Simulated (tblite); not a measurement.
# GFN1-xTB run of CH3B2FO (SMILES FB1CBO1)

Aim: the vertical ionisation energy of CH3B2FO at GFN1-xTB, from 2 runs. The job is set up through a Python script.

Program for the calculation: tblite 0.8.0.

31 further runs of the same task are left out: 31 set aside as unsound or not needed.

**1. The molecule**

CH3B2FO has 8 atoms, charge 0, and is taken as a singlet. SMILES: `FB1CBO1`. Geometry: relaxed at GFN2-xTB.

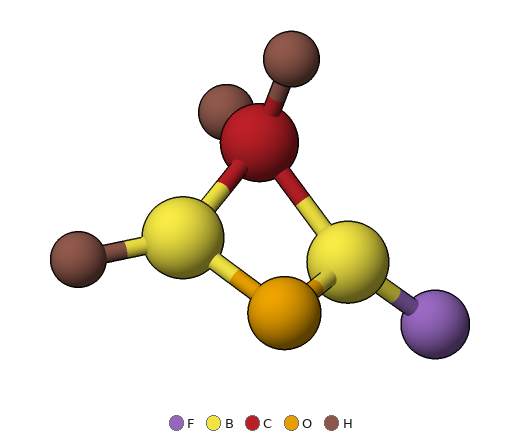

The structure, seen from a chosen angle (fluorine purple, boron yellow, carbon red, oxygen amber, hydrogen brown).

**2. Energy and forces at GFN1-xTB**

calc.py

```python
import json
import numpy as np
from tblite.interface import Calculator

symbols = ["F", "B", "C", "B", "O", "H", "H", "H"]
numbers = np.array([9, 5, 6, 5, 8, 1, 1, 1])
positions = np.array([  # bohr
    [-3.236969, 2.774156, -0.847070],
    [-1.260599, 1.260844, -0.799713],
    [0.953972, 0.599081, 1.093792],
    [0.382367, -1.918620, -0.477156],
    [-0.992805, -0.806365, -2.389785],
    [2.747832, 1.434151, 0.553784],
    [0.772067, 0.747765, 3.130596],
    [0.634116, -4.091030, -0.264429],
])

xtb = Calculator("GFN1-xTB", numbers, positions, charge=0, uhf=0)
xtb.set("verbosity", 0)
xtb.set("accuracy", 0.1)
xtb.add("spin-polarization", 1.0)
res = xtb.singlepoint()

print(f"total energy: {res.get('energy') * 2625.4996:.8f} kJ/mol")
eps = np.atleast_2d(res.get("orbital-energies")) * 27.211386
occ = np.atleast_2d(res.get("orbital-occupations"))
filled = occ.sum(axis=0) if eps.shape[0] == 1 else occ[0]
homo = np.nonzero(filled > 0.5)[0].max()
print(f"HOMO {eps[0, homo]:.4f} eV")
if homo + 1 < eps.shape[1]:
    print(f"LUMO {eps[0, homo + 1]:.4f} eV, gap {eps[0, homo + 1] - eps[0, homo]:.4f} eV")
mu = res.get("dipole") * 2.541746
print(f"|mu|: {np.linalg.norm(mu):.4f} D, components " + " ".join(f"{c:.4f}" for c in mu))
q = res.get("charges")
g = res.get("gradient")
print("atom     charge      dE/dx        dE/dy        dE/dz   (Eh/bohr)")
for i, s in enumerate(symbols):
    print(f"{s:<2}{i + 1:<3} {q[i]:9.4f} {g[i, 0]:12.7f} {g[i, 1]:12.7f} {g[i, 2]:12.7f}")
print(f"gradient norm {np.linalg.norm(g):.6f} Eh/bohr")
out = {k: np.asarray(res.get(k)).tolist() for k in ("energy", "gradient", "charges", "dipole", "orbital-energies", "orbital-occupations")}
out.update(symbols=symbols, positions=(positions * 0.529177210903).tolist())
json.dump(out, open("results.json", "w"))
```

Command:

```console
python calc.py
```

The log of the run:

```text
total energy: -43229.43820940 kJ/mol
HOMO -12.3011 eV
LUMO -6.6805 eV, gap 5.6206 eV
|mu|: 2.0918 D, components 1.5995 -0.2598 1.3227
atom     charge      dE/dx        dE/dy        dE/dz   (Eh/bohr)
F 1     -0.2827    0.0035531   -0.0047875   -0.0000240
B 2      0.6011   -0.0062438   -0.0086167   -0.0095000
C 3     -0.3008    0.0053706    0.0001224    0.0022184
B 4      0.4193   -0.0109541    0.0023401   -0.0105110
O 5     -0.4857    0.0092390    0.0043129    0.0179154
H 6      0.0636   -0.0007895   -0.0006899    0.0017926
H 7      0.0515    0.0015606    0.0005138   -0.0012873
H 8     -0.0663   -0.0017359    0.0068050   -0.0006040
gradient norm 0.031497 Eh/bohr
```

It took 0.17 s on 1 thread of Intel Xeon at 2.70GHz, shared host.

**3. The doublet cation, same level**

calc.py

```python
import json
import numpy as np
from tblite.interface import Calculator

symbols = ["F", "B", "C", "B", "O", "H", "H", "H"]
numbers = np.array([9, 5, 6, 5, 8, 1, 1, 1])
positions = np.array([  # bohr
    [-3.236969, 2.774156, -0.847070],
    [-1.260599, 1.260844, -0.799713],
    [0.953972, 0.599081, 1.093792],
    [0.382367, -1.918620, -0.477156],
    [-0.992805, -0.806365, -2.389785],
    [2.747832, 1.434151, 0.553784],
    [0.772067, 0.747765, 3.130596],
    [0.634116, -4.091030, -0.264429],
])

xtb = Calculator("GFN1-xTB", numbers, positions, charge=1, uhf=1)
xtb.set("verbosity", 0)
xtb.set("accuracy", 0.1)
xtb.add("spin-polarization", 1.0)
wfn = xtb.singlepoint()

print(f"Energy: {wfn.get('energy') * 2625.4996:.8f} kJ/mol")
eps = np.atleast_2d(wfn.get("orbital-energies")) * 27.211386
occ = np.atleast_2d(wfn.get("orbital-occupations"))
filled = occ.sum(axis=0) if eps.shape[0] == 1 else occ[0]
homo = np.nonzero(filled > 0.5)[0].max()
print("  MO   occupation   energy/eV")
for i in range(max(0, homo - 4), min(eps.shape[1], homo + 5)):
    print(f"{i + 1:4d} {filled[i]:10.4f} {eps[0, i]:12.4f}")
mu = wfn.get("dipole") * 2.541746
print(f"Dipole moment: {np.linalg.norm(mu):.4f} D, components " + " ".join(f"{c:.4f}" for c in mu))
q = wfn.get("charges")
g = wfn.get("gradient")
print("atom     charge      dE/dx        dE/dy        dE/dz   (Eh/bohr)")
for i, s in enumerate(symbols):
    print(f"{s:<2}{i + 1:<3} {q[i]:9.4f} {g[i, 0]:12.7f} {g[i, 1]:12.7f} {g[i, 2]:12.7f}")
print(f"gradient norm {np.linalg.norm(g):.6f} Eh/bohr")
out = {k: np.asarray(wfn.get(k)).tolist() for k in ("energy", "gradient", "charges", "dipole", "orbital-energies", "orbital-occupations")}
out.update(symbols=symbols, positions=(positions * 0.529177210903).tolist())
json.dump(out, open("results.json", "w"))
```

Command:

```console
python calc.py
```

The log of the run:

```text
Energy: -41706.85883126 kJ/mol
  MO   occupation   energy/eV
   9     1.0000     -21.4978
  10     1.0000     -21.2585
  11     1.0000     -21.0806
  12     1.0000     -19.8577
  13     1.0000     -19.7419
  14     0.0000     -13.9805
  15     0.0000     -12.7785
  16     0.0000      -9.8335
  17     0.0000      -9.4890
Dipole moment: 3.1285 D, components 2.1813 -1.4834 1.6819
atom     charge      dE/dx        dE/dy        dE/dz   (Eh/bohr)
F 1     -0.1596   -0.0231950    0.0073222   -0.0043696
B 2      0.6963    0.0295155   -0.0069578    0.0141229
C 3     -0.0911   -0.0129142   -0.0146200   -0.0331442
B 4      0.5439    0.0205980   -0.0185897    0.0324841
O 5     -0.4157   -0.0009476    0.0212913    0.0010586
H 6      0.1430   -0.0047449   -0.0001647    0.0012275
H 7      0.1344   -0.0006716    0.0034120   -0.0043835
H 8      0.1488   -0.0076402    0.0083067   -0.0069958
gradient norm 0.075637 Eh/bohr
```

Run time: 0.17 s. Hardware: 1 thread of Intel Xeon at 2.70GHz, shared host.

**4. Summary of results**

At GFN1-xTB:

| quantity | value |
| --- | --- |
| singlet CH3B2FO: total energy | -16.46522 Eh |
| singlet CH3B2FO: dipole moment | 2.09 D |
| singlet CH3B2FO: HOMO energy | -12.30 eV |
| singlet CH3B2FO: LUMO energy | -6.68 eV |
| singlet CH3B2FO: HOMO–LUMO gap | 5.62 eV |
| singlet CH3B2FO: largest force on an atom | 1.060 eV/Å |
| doublet cation: total energy | -15.88530 Eh |
| doublet cation: HOMO energy (as the program lists it) | -19.74 eV |
| doublet cation: LUMO energy (as the program lists it) | -13.98 eV |
| doublet cation: largest force on an atom | 2.197 eV/Å |
| vertical ionisation energy (to the doublet cation) | 15.780 eV |

In words: Removing an electron at fixed nuclei costs 15.78 eV (1523 kJ/mol). The largest force (singlet CH3B2FO) is 1.06 eV/Å: the shape isn't a stationary point for this species at this level. No empirical shift is applied, and without it xTB methods put this difference several eV too high. Mulliken charges (singlet CH3B2FO) run from -0.49 on O5 to +0.60 on B2.
